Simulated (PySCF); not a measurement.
**Run report: C₅H₁₀O, excited-state calculation**

The run: excited-state calculation of C₅H₁₀O. Method and program: TDDFT PBE0/def2-SVPD, vertical, gas phase, core orbitals frozen in the response (PySCF 2.14.0).

The geometry comes from this level: GFN2-xTB.

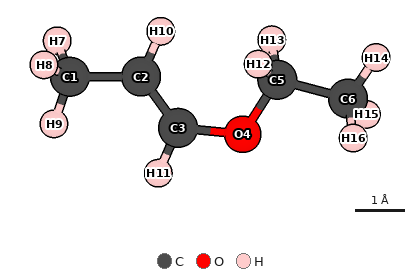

Figure 1. The structure (ball-and-stick view, seen at a tilt; atoms are numbered from 1 in the order of the input).

### Results in brief

```json
{"quantity": "outcome", "value": "converged"}
{"quantity": "total energy", "value": "−271.241902 hartree"}
{"quantity": "HOMO", "value": "−6.36 eV"}
{"quantity": "LUMO", "value": "0.85 eV"}
{"quantity": "dipole moment", "value": "1.06 D"}
{"quantity": "mean polarisability", "value": "68.49 a.u."}
{"quantity": "lowest singlet excitation", "value": "6.11 eV"}
{"quantity": "hardware", "value": "1 CPU thread, shared host"}
{"quantity": "wall time", "value": "49 s"}
{"quantity": "peak memory", "value": "0.82 GiB"}
```

### Input file
```
{"job": {"kind": "uv", "xc": "PBE0", "basis": "def2-SVPD", "nstates": 6, "ntriplets": 2}, "charge": 0, "multiplicity": 1}
C      2.915982    -0.340420    -0.081473
C      1.430157    -0.279733     0.066853
C      0.672698     0.574312    -0.606875
O     -0.674093     0.735700    -0.568330
C     -1.412947    -0.102403     0.296617
C     -2.883261     0.263392     0.167052
H      3.224339    -1.329932    -0.419376
H      3.401331    -0.152454     0.876343
H      3.263608     0.397425    -0.799455
H      1.004504    -0.983783     0.766059
H      1.099755     1.279771    -1.307696
H     -1.072461     0.038614     1.332563
H     -1.254542    -1.154940     0.020695
H     -3.480962    -0.370059     0.816527
H     -3.208553     0.130210    -0.861186
H     -3.033154     1.303244     0.444558
```

The first line tells a small driver script what to run in PySCF; the rest is the geometry in Å.

Command:
```bash
OMP_NUM_THREADS=1 python <driver script> task.json out
```

### Output
```
coarse grid: 12720 points
cycle   1  E = -271.1358748606  dE =  5.633e-01  |g| = 5.135e-01  |ddm| = 5.748e+00
cycle   2  E = -271.1054239860  dE =  3.045e-02  |g| = 6.628e-01  |ddm| = 1.409e+00
cycle   3  E = -271.1937356225  dE = -8.831e-02  |g| = 9.851e-02  |ddm| = 7.166e-01
cycle   4  E = -271.1953428633  dE = -1.607e-03  |g| = 3.922e-02  |ddm| = 1.428e-01
cycle   5  E = -271.1956698293  dE = -3.270e-04  |g| = 1.346e-02  |ddm| = 7.210e-02
cycle   6  E = -271.1957145323  dE = -4.470e-05  |g| = 2.923e-03  |ddm| = 2.176e-02
cycle   7  E = -271.1957166290  dE = -2.097e-06  |g| = 2.908e-04  |ddm| = 5.158e-03
final grid: 120968 points
cycle   8  E = -271.2418763665  dE = -4.261e-05  |g| = 1.073e-02  |ddm| = 1.718e-01
cycle   9  E = -271.2418513664  dE =  2.500e-05  |g| = 1.565e-02  |ddm| = 3.026e-02
cycle  10  E = -271.2419003380  dE = -4.897e-05  |g| = 2.371e-03  |ddm| = 1.747e-02
cycle  11  E = -271.2419016921  dE = -1.354e-06  |g| = 2.238e-04  |ddm| = 3.163e-03
cycle  12  E = -271.2419016996  dE = -7.559e-09  |g| = 1.484e-04  |ddm| = 5.816e-04
cycle  13  E = -271.2419017049  dE = -5.292e-09  |g| = 2.163e-05  |ddm| = 2.411e-04
cycle  14  E = -271.2419017050  dE = -1.044e-10  |g| = 6.141e-06  |ddm| = 5.839e-05
```

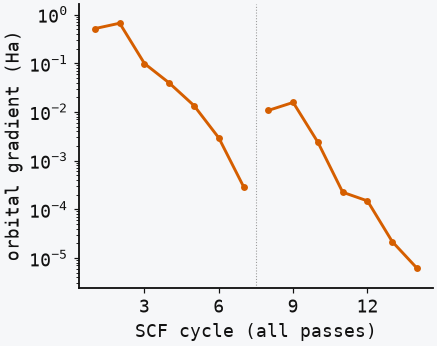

Figure 2. Convergence of the self-consistent field: orbital gradient against the SCF cycle. The dotted line marks the change from a coarse to the final integration grid. The first 7 cycles use a coarse grid, the final grid takes over at cycle 8, and the field converges after 14 cycles in all.

```
converged SCF energy = -271.2419017050

Static polarisability (au): isotropic 68.487, principal 53.160 62.441 89.860

Singlet excitations
state   eV       nm        f      main configurations
  1   6.1109    202.9   0.01619   H->L 0.91
  2   6.5297    189.9   0.00018   H->L+3 0.92
  3   6.5726    188.6   0.00255   H->L+2 0.89
  4   6.9855    177.5   0.35274   H->L+1 0.95
  5   7.2438    171.2   0.02223   H->L+4 0.89
  6   7.5412    164.4   0.02376   H->L+5 0.98

Triplet excitations (Tamm-Dancoff, eV): 4.4037 6.0169
```

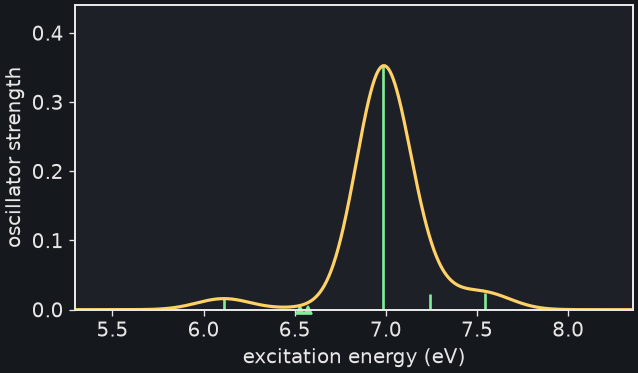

Figure 3. Computed excitations as sticks (degenerate states added up, dark ones marked on the axis), with a Gaussian envelope of 0.35 eV full width at half maximum, scaled to the tallest. Of the 6 states the lowest lies at 6.11 eV (f = 0.016); the strongest line is at 6.99 eV, or 177 nm (f = 0.353).

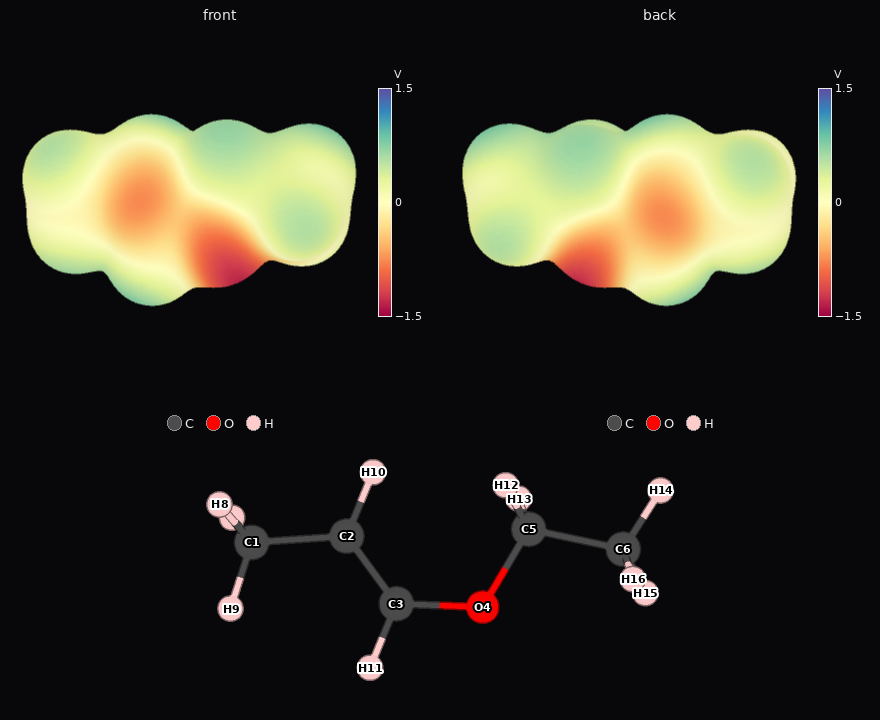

Figure 4. The electrostatic potential painted on the density surface at 0.002 e/bohr³, seen face on and from behind; the colour scale runs from red (negative) to blue (positive). The bare structure is drawn below in the same view. Its dipole moment is 1.06 D.

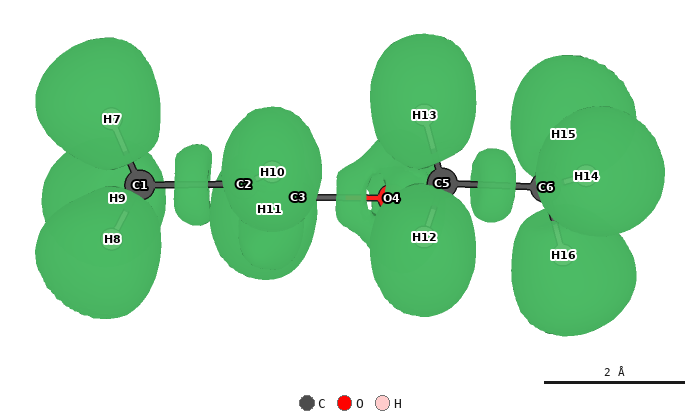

Figure 5. Isosurface of the ELF at 0.75 (green), seen from the side. Core shells and regions of very low density are left out. Along the contacts the grid gives the following. C–C (1.33 Å): the ELF peaks at about 0.90 between the atoms; a multiple bond by its length, whose ELF region spreads away from the axis. C–O (1.36 Å): the ELF peaks at about 0.90 between the atoms, which marks a polar covalent bond.

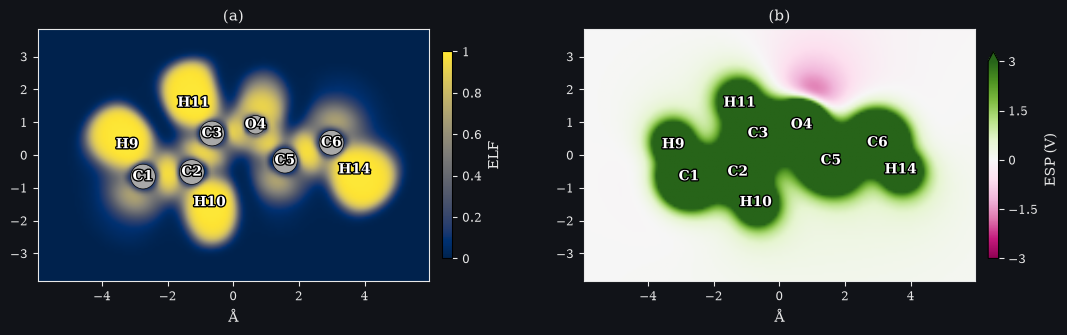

Figure 6. (a) electron localisation function; (b) electrostatic potential on the plane of atoms C3, O4 and C5. Grey discs, where drawn, cover atomic cores. C–C (1.33 Å): the ELF peaks at about 0.90 between the atoms; a double or triple bond. C–O (1.36 Å): the ELF peaks at about 0.90 between the atoms, which marks a shared but strongly polarised pair. C–O (1.41 Å): the ELF peaks at about 0.90 between the atoms, which marks a shared but strongly polarised pair. C–C (1.49 Å): the ELF peaks at about 0.95 between the atoms, as expected for localised, shared-pair bonding.

Hardware used: one thread of Arm Neoverse N1. The machine was shared with other jobs.
